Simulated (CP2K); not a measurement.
# PM6 run of GeH2SOF2 (SMILES [OH][Ge]([F])([F])[SH])

What is the energy difference between two shapes of GeH2SOF2 at PM6? 

The calculation is run with CP2K 2026.2.

1 further run of the same task is left out (set aside as unsound or not needed).

## (1) Starting point

GeH2SOF2: 7 atoms, total charge 0, spin state singlet. SMILES: `[OH][Ge]([F])([F])[SH]`. The shape comes from GFN2-xTB, which is rough for such elements, and wasn't checked as a minimum. This is one conformer, not always the lowest.

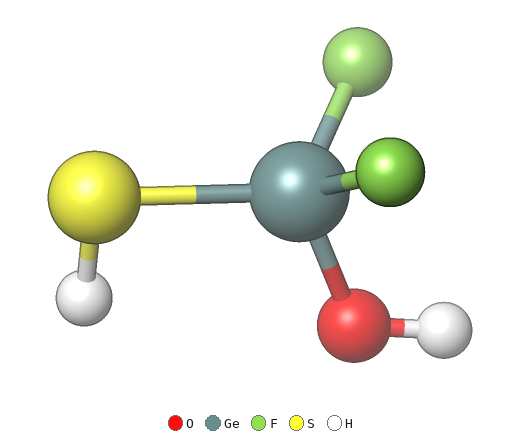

Viewed from a chosen angle; oxygen red, germanium teal, fluorine green, sulfur yellow, hydrogen white.

## (2) Energy and gradient at PM6

File calc.inp:

```
&GLOBAL
  PROJECT_NAME calc
  RUN_TYPE ENERGY_FORCE
  PRINT_LEVEL MEDIUM
&END GLOBAL

&FORCE_EVAL
  METHOD QS
  &DFT
    &QS
      METHOD PM6
      EPS_DEFAULT 1.0E-10
      &SE
        &COULOMB
          CUTOFF [angstrom] 50
          RC_RANGE [angstrom] 0
        &END COULOMB
        &EXCHANGE
          CUTOFF [angstrom] 50
          RC_RANGE [angstrom] 0
        &END EXCHANGE
      &END SE
    &END QS
    &POISSON
      PERIODIC NONE
      POISSON_SOLVER ANALYTIC
    &END POISSON
    &SCF
      SCF_GUESS ATOMIC
      EPS_SCF 1.0E-06
      MAX_SCF 80
      ADDED_MOS 4
      &DIAGONALIZATION
        ALGORITHM STANDARD
      &END DIAGONALIZATION
      &MIXING
        METHOD DIRECT_P_MIXING
        ALPHA 0.4
      &END MIXING
    &END SCF
    &PRINT
      &MOMENTS
        PERIODIC F
        REFERENCE COM
        MAX_MOMENT 1
      &END MOMENTS
      &MO ON
        ENERGIES T
        OCCUPATION_NUMBERS T
        NDIGITS 6
        &EACH
          QS_SCF 0
        &END EACH
        ADD_LAST NUMERIC
      &END MO
      &HIRSHFELD OFF
      &END HIRSHFELD
    &END PRINT
  &END DFT
  &SUBSYS
    &CELL
      ABC 18.8 19.8 18.6
      PERIODIC NONE
    &END CELL
    &COORD
      O     -1.071460     0.278610     0.843260
      Ge     0.252560    -0.331670    -0.070390
      F      1.287570    -1.196880     1.032550
      F     -0.357460    -1.702790    -0.965370
      S      1.208600     1.229020    -1.248710
      H     -1.532520    -0.351790     1.398840
      H      0.212700     2.075500    -0.990180
    &END COORD
    &TOPOLOGY
      &CENTER_COORDINATES
      &END CENTER_COORDINATES
    &END TOPOLOGY
  &END SUBSYS
  &PRINT
    &FORCES ON
    &END FORCES
  &END PRINT
&END FORCE_EVAL
```

Started as:

```console
$ OMP_NUM_THREADS=1 cp2k.psmp calc.inp > calc.out
```

The program printed:

```text
CP2K| version string:                                       CP2K version 2026.2
[...]
 GLOBAL| Method name                                                        CP2K
[...]
 GLOBAL| Run type                                                   ENERGY_FORCE
[...]
                             - Atoms:                                          7
[...]
                             - Spherical basis functions:                     27
[...]
 Number of electrons:                                                         32
[...]
     1 P_Mix/Diag. 0.40E+00    0.0     0.68509662       -51.3719388435 -5.14E+01
[...]
    21 DIIS/Diag.  0.58E-06    0.0     0.00000089       -55.8173441168 -2.64E-12
  *** SCF run converged in    21 steps ***
  Core-core repulsion energy [eV]:                           2081.83919439545343
  Core Hamiltonian energy [eV]:                             -2568.30443606898643
  Two-electron integral energy [eV]:                        -2064.80386988437385
  Electronic energy [eV]:                                   -3600.70637101117336
  Total energy [eV]:                                        -1518.86717661571993
  Atomic reference energy [eV]:                              1509.85211478356405
  Heat of formation [kcal/mol]:                              -207.89228105922308
[...]
 SE_DIPOLE| Moment [Debye]          0.84402987      -2.47690185       0.05478665
 SE_DIPOLE| Derivative [a.u.]       0.00000000       0.00000000       0.00000000
 ENERGY| Total FORCE_EVAL ( QS ) energy [hartree]            -55.817344116800157
 FORCES| Atomic forces [hartree/bohr]
 FORCES|   Atom     x               y               z               |f|
 FORCES|      1 -2.71839416E-03 -5.34284129E-03  3.62905653E-03   7.00754388E-03
 FORCES|      2  2.30054332E-02 -2.54125772E-02 -1.28660603E-02   3.66139939E-02
 FORCES|      3 -8.80653219E-03  1.08594061E-02 -8.91108698E-03   1.65797823E-02
 FORCES|      4  4.48980962E-03  1.60151711E-02  7.46905865E-03   1.82326886E-02
 FORCES|      5  1.74348308E-03 -1.71385194E-02  5.56748383E-03   1.81042939E-02
 FORCES|      6 -9.13536465E-03  5.30682873E-03  5.92232936E-03   1.21116185E-02
 FORCES|      7 -8.57843495E-03  1.57125319E-02 -8.10781067E-04   1.79201164E-02
 FORCES| Sum    -7.91033905E-16  7.07767178E-16 -5.41233725E-16
 FORCES| Total atomic force                                       1.19147092E-15
[...]
```

It took 1.2 s on 1 thread of Intel Xeon Platinum 8259CL at 2.50GHz (Skylake/Cascade Lake), shared host; peak memory 0.19 GiB.

## (3) The distorted shape, same level

File gas.inp:

```
&GLOBAL
   PROJECT gas
   RUN_TYPE ENERGY_FORCE
   PRINT_LEVEL MEDIUM
&END GLOBAL

&FORCE_EVAL
   METHOD QUICKSTEP
   &DFT
      &QS
         METHOD PM6
         EPS_DEFAULT 1.0E-10
         &SE
            &COULOMB
               CUTOFF [angstrom] 50
               RC_RANGE [angstrom] 0
            &END COULOMB
            &EXCHANGE
               CUTOFF [angstrom] 50
               RC_RANGE [angstrom] 0
            &END EXCHANGE
         &END SE
      &END QS
      &POISSON
         PERIODIC NONE
         POISSON_SOLVER ANALYTIC
      &END POISSON
      &SCF
         SCF_GUESS ATOMIC
         EPS_SCF 1.0E-06
         MAX_SCF 80
         ADDED_MOS 4
         &DIAGONALIZATION
            ALGORITHM STANDARD
         &END DIAGONALIZATION
         &MIXING
            METHOD DIRECT_P_MIXING
            ALPHA 0.4
         &END MIXING
      &END SCF
      &PRINT
         &MOMENTS
            PERIODIC F
            REFERENCE COM
            MAX_MOMENT 1
         &END MOMENTS
         &MO ON
            ENERGIES T
            OCCUPATION_NUMBERS T
            NDIGITS 6
            &EACH
               QS_SCF 0
            &END EACH
            ADD_LAST NUMERIC
         &END MO
         &HIRSHFELD OFF
         &END HIRSHFELD
      &END PRINT
   &END DFT
   &SUBSYS
      &CELL
         ABC 18.8 19.8 18.6
         PERIODIC NONE
      &END CELL
      &COORD
         O     -1.045279     0.302634     0.830596
         Ge     0.215996    -0.350362    -0.094175
         F      1.305704    -1.192275     1.050220
         F     -0.365700    -1.679991    -0.948415
         S      1.194518     1.216361    -1.239648
         H     -1.529338    -0.377506     1.405468
         H      0.209972     2.099436    -0.992338
      &END COORD
      &TOPOLOGY
         &CENTER_COORDINATES
         &END CENTER_COORDINATES
      &END TOPOLOGY
   &END SUBSYS
   &PRINT
      &FORCES ON
      &END FORCES
   &END PRINT
&END FORCE_EVAL
```

Started as:

```console
$ OMP_NUM_THREADS=1 cp2k.psmp -i gas.inp > gas.out 2>&1
```

The program printed:

```text
CP2K| version string:                                       CP2K version 2026.2
[...]
 GLOBAL| Method name                                                        CP2K
[...]
 GLOBAL| Run type                                                   ENERGY_FORCE
[...]
                             - Atoms:                                          7
[...]
                             - Spherical basis functions:                     27
[...]
 Number of electrons:                                                         32
[...]
     1 P_Mix/Diag. 0.40E+00    0.0     0.67528338       -51.3925711261 -5.14E+01
[...]
    25 DIIS/Diag.  0.52E-06    0.0     0.00000067       -55.8140100223 -1.83E-12
  *** SCF run converged in    25 steps ***
  Core-core repulsion energy [eV]:                           2086.03647392303401
  Core Hamiltonian energy [eV]:                             -2568.74944393591886
  Two-electron integral energy [eV]:                        -2072.12696255318542
  Electronic energy [eV]:                                   -3604.81292521251135
  Total energy [eV]:                                        -1518.77645128947779
  Atomic reference energy [eV]:                              1509.85211478356405
  Heat of formation [kcal/mol]:                              -205.80010516809062
[...]
 SE_DIPOLE| Moment [Debye]          1.53383363      -2.10914059       0.23732964
 SE_DIPOLE| Derivative [a.u.]       0.00000000       0.00000000       0.00000000
 ENERGY| Total FORCE_EVAL ( QS ) energy [hartree]            -55.814010022263972
 FORCES| Atomic forces [hartree/bohr]
 FORCES|   Atom     x               y               z               |f|
 FORCES|      1 -2.35019598E-02 -1.52248734E-02  2.17092402E-02   3.54320475E-02
 FORCES|      2  5.38583561E-02 -1.34556221E-02  4.91643913E-03   5.57310296E-02
 FORCES|      3 -1.96552695E-02  1.70890311E-02 -1.99429589E-02   3.28037530E-02
 FORCES|      4 -5.40261471E-03 -5.95600647E-03 -6.02874511E-03   1.00502749E-02
 FORCES|      5 -1.49928025E-03 -1.12963920E-02  4.22946344E-03   1.21550267E-02
 FORCES|      6 -1.97256154E-04  1.88837385E-02 -3.72732914E-03   1.92490901E-02
 FORCES|      7 -3.60197560E-03  9.96012434E-03 -1.15610956E-03   1.06543369E-02
 FORCES| Sum     1.38777878E-16 -3.05311332E-16 -1.37390099E-15
 FORCES| Total atomic force                                       1.41424123E-15
[...]
```

Run time: 1.3 s. Hardware: 1 thread of Intel Xeon Platinum 8259CL at 2.50GHz (Skylake/Cascade Lake), shared host; peak memory 0.19 GiB.

## (4) Results

At PM6:

```
                                                  quantity            value
                                 first shape: total energy     -55.81734 Eh
                                first shape: dipole moment           2.62 D
                                  first shape: HOMO energy        -10.45 eV
                                  first shape: LUMO energy         -1.63 eV
                                first shape: HOMO–LUMO gap          8.82 eV
    first shape: heat of formation at this unrelaxed shape  -207.9 kcal/mol
                     first shape: largest force on an atom       1.883 eV/Å
                             distorted shape: total energy     -55.81401 Eh
                            distorted shape: dipole moment           2.62 D
                              distorted shape: HOMO energy        -10.36 eV
                              distorted shape: LUMO energy         -1.50 eV
                            distorted shape: HOMO–LUMO gap          8.86 eV
distorted shape: heat of formation at this unrelaxed shape  -205.8 kcal/mol
                 distorted shape: largest force on an atom       2.866 eV/Å
                    energy change with the atoms displaced         0.091 eV
```

With the atoms displaced the energy rises by 0.09 eV (8.8 kJ/mol). The first shape isn't relaxed at this level, so the change isn't measured from a minimum. The largest force (first shape) is 1.88 eV/Å: the shape isn't a stationary point for this species at this level.
